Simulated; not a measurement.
# Run report: AlNH$_{4}$F$_{2}$, geometry relaxation

- system: AlNH$_{4}$F$_{2}$
- method: RKS PBE0/def2-SVP

The input holds or restrains some coordinates. It belongs to a series of runs on one base structure; here: pulled along the bonds that form and break, towards end A. Figures and captions count atoms from 1; the log counts them from 0 in places.

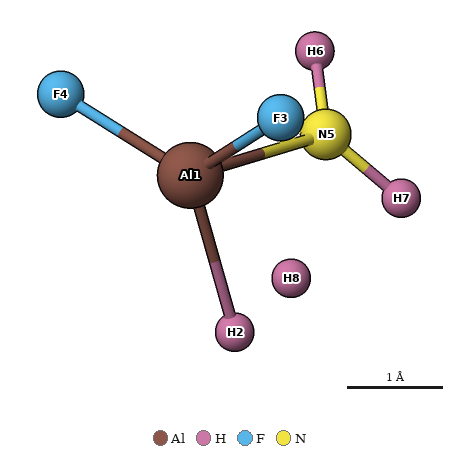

Fig. 1: The input geometry (ball-and-stick view, seen at a tilt; atoms are numbered from 1 in the order of the input). Sticks mark near contacts. Bond lengths as drawn: Al–F 1.69 Å, Al–H 1.91 Å, Al–N 2.22 Å and H–N 1.06 Å.

The input:
```yaml
crystal:
  periodic: [false, false, false]
  atoms:
    - { symbol: Al, position_ang: [0.0, 0.0, 0.0] }
    - { symbol: H, position_ang: [0.0, 0.0, 1.91] }
    - { symbol: F, position_ang: [1.4635, 0.0, -0.845] }
    - { symbol: F, position_ang: [-1.4635, 0.0, -0.845] }
    - { symbol: "N", position_ang: [0.0928, -2.1047, 0.7] }
    - { symbol: H, position_ang: [-0.4256, -2.8627, 0.1705] }
    - { symbol: H, position_ang: [0.6555, -2.3517, 1.5637] }
    - { symbol: H, position_ang: [0.0453, -1.027, 1.8385] }
basis:
  gaussian: { orbitals: def2-SVP }
hamiltonian:
  xc: pbe0
relax:
  f_tol: 0.15
  max_steps: 25
  restrain:
    - { distance: [0, 4], at: 3.12, k: 30.0 }
    - { distance: [7, 1], at: 1.86, k: 30.0 }
    - { distance: [0, 1], at: 1.56, k: 30.0 }
    - { distance: [7, 4], at: 1.06, k: 30.0 }
```

Run as:
```bash
dft run input.yaml --threads 1 --pin off --max-ram 2048MiB --backend cpu --events-out ev --progress --plain --runs-dir out
```

Log:
```
The last accepted step is kept in [file] (removed where the run ends without a failure and the disk answers)
Engine: dft, x86_64-unknown-linux-gnu
Functional definition: PBE0
  parameter a = 0.25
  parameter kappa = 0.804
  parameter beta = 0.06672455060314922
  exchange = (1 - a)*pbe_x(kappa = kappa, mu = beta*pi^2/3) + a*exact_x
  correlation = pbe_c(beta = beta)
825 factors; integrals over basis functions are off by at most 3.5e-4 eV
mean field evaluation 1: about -13560.4502 eV, gradient 6.8e1 eV
mean field evaluation 2: about -13520.2677 eV, gradient 1.3e2 eV
mean field evaluation 4: about -13569.2178 eV, gradient 8.3e0 eV
mean field evaluation 8: about -13569.3851 eV, gradient 5.5e-1 eV
mean field evaluation 16: about -13569.3858 eV, gradient 2.7e-5 eV
mean field -13569.38575846 eV, -498.6657289636 hartree, gradient 2.6e-5 eV, S^2 0.000000; 0 other end points of the search recorded, 0 dependent functions left out
the calculation of the forces begins
reference -13569.38578887 eV, -498.6657300810 hartree; 21, 21 occupied and 59, 59 virtual orbitals, 825 factors
relax step   1: F+E_penalty+E_count = -13569.38575846 eV  Δ(F+E_penalty+E_count) = +0.000e0 eV  max|allowed force component| = 4.624e0 eV/Å  E_restraint = 28.18620288 eV  max|allowed force component, restraints' pulls added| = 3.458e1 eV/Å  Δτ_max = 0.0000 Å  (28 SCF iters, accepted)
  distance Al 0 - N 4 = 2.2200 Å
  distance H 7 - H 1 = 1.0305 Å
  distance Al 0 - H 1 = 1.9100 Å
  distance H 7 - N 4 = 1.5684 Å
these checks for a lower state are left out or cut short: starts, cluster_reference, orbital_swaps, neighbouring_geometries, increment
825 factors; integrals over basis functions are off by at most 4.6e-4 eV
mean field -13569.11710070 eV, -498.6558559728 hartree, gradient 1.1e-5 eV, S^2 0.000000; 0 other end points of the search recorded, 0 dependent functions left out
[... from here on the field's lines of each further geometry are left out, up to the last ...]
relax step   2: F+E_penalty+E_count = -13569.11710070 eV  Δ(F+E_penalty+E_count) = +2.687e-1 eV  max|allowed force component| = 4.663e0 eV/Å  E_restraint = 13.49815721 eV  max|allowed force component, restraints' pulls added| = 2.324e1 eV/Å  Δτ_max = 0.1975 Å  (34 SCF iters, accepted)
relax step   3: F+E_penalty+E_count = -13569.72328157 eV  Δ(F+E_penalty+E_count) = -6.062e-1 eV  max|allowed force component| = 4.866e0 eV/Å  E_restraint = 4.56093740 eV  max|allowed force component, restraints' pulls added| = 1.115e1 eV/Å  Δτ_max = 0.1948 Å  (28 SCF iters, accepted)
relax step   4: F+E_penalty+E_count = -13570.72879985 eV  Δ(F+E_penalty+E_count) = -1.006e0 eV  max|allowed force component| = 3.269e0 eV/Å  E_restraint = 0.56333472 eV  max|allowed force component, restraints' pulls added| = 4.577e0 eV/Å  Δτ_max = 0.1980 Å  (26 SCF iters, accepted)
relax step   5: F+E_penalty+E_count = -13571.42734706 eV  Δ(F+E_penalty+E_count) = -6.985e-1 eV  max|allowed force component| = 2.112e0 eV/Å  E_restraint = 0.06249952 eV  max|allowed force component, restraints' pulls added| = 1.517e0 eV/Å  Δτ_max = 0.1939 Å  (26 SCF iters, accepted)
relax step   6: F+E_penalty+E_count = -13571.74846395 eV  Δ(F+E_penalty+E_count) = -3.211e-1 eV  max|allowed force component| = 1.272e0 eV/Å  E_restraint = 0.02385356 eV  max|allowed force component, restraints' pulls added| = 1.112e0 eV/Å  Δτ_max = 0.1999 Å  (32 SCF iters, accepted)
relax step   7: F+E_penalty+E_count = -13571.77857502 eV  Δ(F+E_penalty+E_count) = -3.011e-2 eV  max|allowed force component| = 1.061e0 eV/Å  E_restraint = 0.02534052 eV  max|allowed force component, restraints' pulls added| = 9.038e-1 eV/Å  Δτ_max = 0.1374 Å  (25 SCF iters, accepted)
relax step   8: F+E_penalty+E_count = -13571.82837956 eV  Δ(F+E_penalty+E_count) = -4.980e-2 eV  max|allowed force component| = 1.032e0 eV/Å  E_restraint = 0.01384414 eV  max|allowed force component, restraints' pulls added| = 2.055e-1 eV/Å  Δτ_max = 0.2000 Å  (26 SCF iters, accepted)
the calculation of the forces begins
reference -13571.84091339 eV, -498.7559542431 hartree; 21, 21 occupied and 59, 59 virtual orbitals, 825 factors
relax step   9: F+E_penalty+E_count = -13571.84088292 eV  Δ(F+E_penalty+E_count) = -1.250e-2 eV  max|allowed force component| = 1.013e0 eV/Å  E_restraint = 0.01271890 eV  max|allowed force component, restraints' pulls added| = 3.186e-2 eV/Å  Δτ_max = 0.1638 Å  (26 SCF iters, accepted)
```

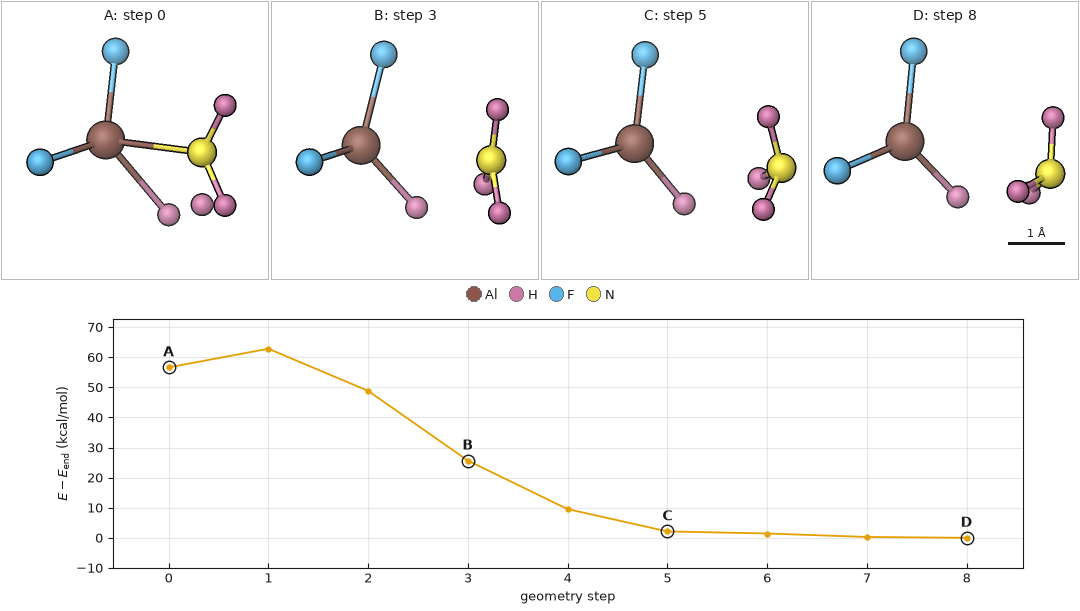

Fig. 2: Frames of the restrained relaxation (ball-and-stick view, seen at a tilt) above the curves, on which the letters mark them (the first geometry is step 0 here and step 1 in the log).

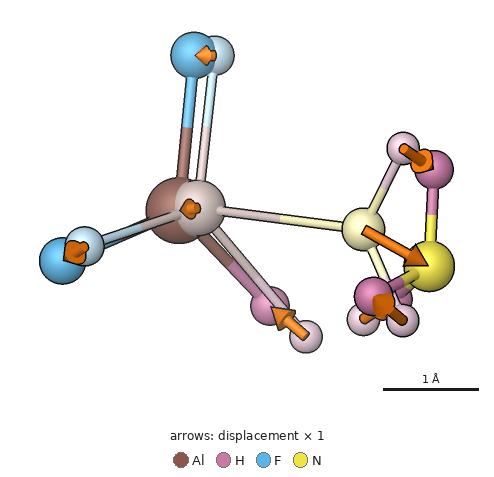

Fig. 3: Start (faint) and end (solid) with the displacements as orange arrows, at true length (ball-and-stick view, seen at a tilt). The two geometries are laid on each other by the best rigid fit. The largest move after the best rigid fit is that of N5, 0.79 Å. Largest moves by element: N 0.79 Å, H 0.73 Å, F 0.42 Å, Al 0.26 Å. Among the contacts that change: Al1–N5 2.220 → 3.106 Å, N5–H8 1.568 → 1.038 Å, Al1–H2 1.910 → 1.562 Å, N5–H6 1.060 → 1.018 Å. New bonds form: N5–H8 (1.57 → 1.04 Å). Bonds break: Al1–N5 (2.22 → 3.11 Å). Among the angles that change: H6–N5–H7 120.0° → 110.3°, F3–Al1–F4 120.0° → 117.9°. Over 8 geometry steps the energy falls by 56.6 kcal/mol. The largest force component goes from 4.6 to 1 eV/Å. (Atoms are counted from 1 in the order of the input.)

```
  distance Al 0 - N 4 = 3.1063 Å
  distance H 7 - H 1 = 1.8738 Å
  distance Al 0 - H 1 = 1.5617 Å
  distance H 7 - N 4 = 1.0384 Å
825 factors; integrals over basis functions are off by at most 7.2e-4 eV
mean field -13571.84088292 eV, -498.7559531230 hartree, gradient 2.3e-5 eV, S^2 0.000000; 1 other end points of the search recorded, 0 dependent functions left out
the calculation of the forces begins
reference -13571.84091339 eV, -498.7559542431 hartree; 21, 21 occupied and 59, 59 virtual orbitals, 825 factors
Total energy: -13571.84091339 eV, -498.7559542431 hartree
Atom 0 at     0.029293     0.256071    -0.032275 Å, force     0.004538    -0.375553     0.118004 eV/Å
Atom 1 at    -0.166342     0.318120     1.515862 Å, force    -0.025567     0.410838     0.013505 eV/Å
Atom 2 at     1.529578     0.415066    -0.717229 Å, force    -0.004920    -0.002496     0.006613 eV/Å
Atom 3 at    -1.269345     0.063218    -1.043786 Å, force     0.012071     0.002192     0.002972 eV/Å
Atom 4 at     0.030046    -2.511839     1.377614 Å, force    -0.028777     0.996742     0.012015 eV/Å
Atom 5 at    -0.678768    -2.699028     0.671739 Å, force     0.002935    -0.011507     0.016338 eV/Å
Atom 6 at     0.960524    -2.647146     0.988912 Å, force    -0.015829    -0.007516    -0.012913 eV/Å
Atom 7 at    -0.066985    -1.540562     1.731862 Å, force     0.055549    -1.012701    -0.156535 eV/Å
Dipole moment:     0.007352     0.055305     0.124060 e Å
```

Trajectory as extended XYZ (Å, eV, eV/Å), 9 frames, from step=1 to step=9:
```
8
Properties=species:S:1:pos:R:3:forces:R:3 step=1 energy=-13569.38576
Al    0.0000    0.0000    0.0000    0.7086  -4.6237   0.3879
H     0.0000    0.0000    1.9100    0.3305  -0.1544  -0.4610
F     1.4635    0.0000   -0.8450   -0.7157   1.0627   0.4813
F    -1.4635    0.0000   -0.8450    0.7134   0.6816   0.7479
N     0.0928   -2.1047    0.7000    0.2354   2.4155   0.7030
H    -0.4256   -2.8627    0.1705    0.5773   0.8411   1.7575
H     0.6555   -2.3517    1.5637   -0.0737  -0.9254  -2.0432
H     0.0453   -1.0270    1.8385   -1.7757   0.7026  -1.5734
8
Properties=species:S:1:pos:R:3:forces:R:3 step=2 energy=-13569.11710
Al   -0.0003    0.1295    0.0189    0.6051  -3.4124   0.8942
H    -0.0027    0.1331    1.8399    0.1377   0.4949  -1.2860
F     1.4564    0.0109   -0.8393   -0.8198   0.9087   0.4680
F    -1.4570    0.0073   -0.8371    0.7960   0.5689   0.6488
N     0.0863   -2.1781    0.7928    0.1301   4.6633   0.6840
H    -0.4221   -2.8659    0.1885   -0.0585   0.6094   2.0011
H     0.6715   -2.3759    1.5713    1.8112  -2.6544  -0.2835
H     0.0359   -1.2070    1.7577   -2.6019  -1.1784  -3.1267
8
Properties=species:S:1:pos:R:3:forces:R:3 step=3 energy=-13569.72328
Al    0.0003    0.2757    0.0362    0.4188  -2.8834   0.3999
H    -0.0017    0.2491    1.7561    0.0034   0.9521  -1.3663
F     1.4449    0.0210   -0.8329   -0.9847   0.9399   0.5473
F    -1.4454    0.0130   -0.8288    0.9700   0.6620   0.6671
N     0.0879   -2.2417    0.8871   -1.0549   4.8659   0.2265
H    -0.4285   -2.8586    0.2168    0.1603   0.9059   2.0286
H     0.7149   -2.4266    1.5847    3.3603  -3.6732   0.9206
H    -0.0044   -1.3780    1.6736   -2.8731  -1.7692  -3.4237
8
Properties=species:S:1:pos:R:3:forces:R:3 step=4 energy=-13570.72880
Al    0.0015    0.4353    0.0354    0.2392  -2.9030  -0.7606
H     0.0088    0.3500    1.6329   -0.0455   0.9352  -0.3626
F     1.4257    0.0634   -0.8247   -0.9254   1.0144   0.5238
F    -1.4244    0.0417   -0.8183    0.9520   0.8513   0.6314
N     0.0497   -2.3361    0.9939    2.8332   2.4011   3.2694
H    -0.4269   -2.8287    0.2734   -0.4172  -0.2970   0.0661
H     0.8516   -2.5652    1.6206   -0.4824  -1.6571  -1.9988
H    -0.1179   -1.5065    1.5794   -2.1540  -0.3450  -1.3685
8
Properties=species:S:1:pos:R:3:forces:R:3 step=5 energy=-13571.42735
Al    0.0157    0.4111    0.0125    0.0900  -1.7448  -0.6322
H     0.0082    0.3911    1.5728   -0.0179   0.6744   0.0924
F     1.4300    0.1793   -0.8588   -0.4367   0.5352   0.2689
F    -1.4116    0.1328   -0.8314    0.5206   0.4583   0.3236
N     0.0239   -2.4380    1.1568   -0.3806   2.1119   1.0280
H    -0.3920   -2.8572    0.3212    0.4635   0.4430   0.6633
H     0.9178   -2.6696    1.5609    0.1935  -0.6778  -0.7199
H    -0.2239   -1.4955    1.5587   -0.4325  -1.8002  -1.0241
8
Properties=species:S:1:pos:R:3:forces:R:3 step=6 energy=-13571.74846
Al    0.0352    0.2728   -0.0041   -0.0645  -0.3517  -0.7595
H    -0.0162    0.3431    1.5527    0.0670   0.3687   0.0471
F     1.4571    0.2856   -0.8978   -0.5437   0.0207   0.4353
F    -1.4011    0.2207   -0.8766    0.6301   0.0172   0.3693
N    -0.0475   -2.5208    1.3242    0.2612   1.1671   0.1777
H    -0.3638   -2.7799    0.3868    0.1369   0.1284   0.2492
H     0.9654   -2.6403    1.4403   -0.4023  -0.0788  -0.3253
H    -0.2610   -1.5274    1.5672   -0.0846  -1.2717  -0.1940
8
Properties=species:S:1:pos:R:3:forces:R:3 step=7 energy=-13571.77858
Al    0.0507    0.2744   -0.0148   -0.1051  -0.5636  -0.6853
H    -0.0197    0.3088    1.5416    0.0505   0.4765   0.0488
F     1.4903    0.3313   -0.8763   -0.5523   0.0397   0.3916
F    -1.3667    0.1071   -0.9073    0.6635   0.1187   0.3925
N    -0.0471   -2.5185    1.3432    0.3816   0.8871  -0.2329
H    -0.4497   -2.6837    0.4105    0.1556   0.1026   0.4738
H     0.9806   -2.6032    1.3089   -0.6093  -0.0001  -0.1187
H    -0.2706   -1.5625    1.6868    0.0153  -1.0610  -0.2699
8
Properties=species:S:1:pos:R:3:forces:R:3 step=8 energy=-13571.82838
Al    0.0499    0.2566   -0.0298    0.1521  -0.3836   0.0876
H    -0.0611    0.3049    1.5279    0.0025   0.4384   0.0035
F     1.5185    0.3835   -0.7982   -0.1655  -0.0051   0.0799
F    -1.3115    0.0837   -0.9583    0.0229   0.0137  -0.0264
N    -0.0065   -2.5159    1.3686   -0.1546   0.9722  -0.1762
H    -0.5803   -2.7392    0.5514    0.1311   0.0286   0.2055
H     0.9836   -2.5632    1.1276   -0.1145  -0.0323  -0.0211
H    -0.2246   -1.5566    1.7035    0.1259  -1.0319  -0.1527
8
Properties=species:S:1:pos:R:3:forces:R:3 step=9 energy=-13571.84088
Al    0.0293    0.2561   -0.0323    0.0045  -0.3756   0.1180
H    -0.1663    0.3181    1.5159   -0.0256   0.4108   0.0135
F     1.5296    0.4151   -0.7172   -0.0049  -0.0025   0.0066
F    -1.2693    0.0632   -1.0438    0.0121   0.0022   0.0030
N     0.0300   -2.5118    1.3776   -0.0288   0.9967   0.0120
H    -0.6788   -2.6990    0.6717    0.0029  -0.0115   0.0163
H     0.9605   -2.6471    0.9889   -0.0158  -0.0075  -0.0129
H    -0.0670   -1.5406    1.7319    0.0555  -1.0127  -0.1565
```

Results in brief:

- outcome: converged under the restraints of the input
- total energy: −13571.8409 eV
- mean-field energy: −13571.8409 eV
- largest force (length of the vector) at the end, held atoms and coordinates included: 1.026 eV/Å
- hardware: 1 thread of Intel Xeon (Granite Rapids), 32 GiB of memory available, shared host
- wall time: 15 s
- peak memory: 0.16 GiB
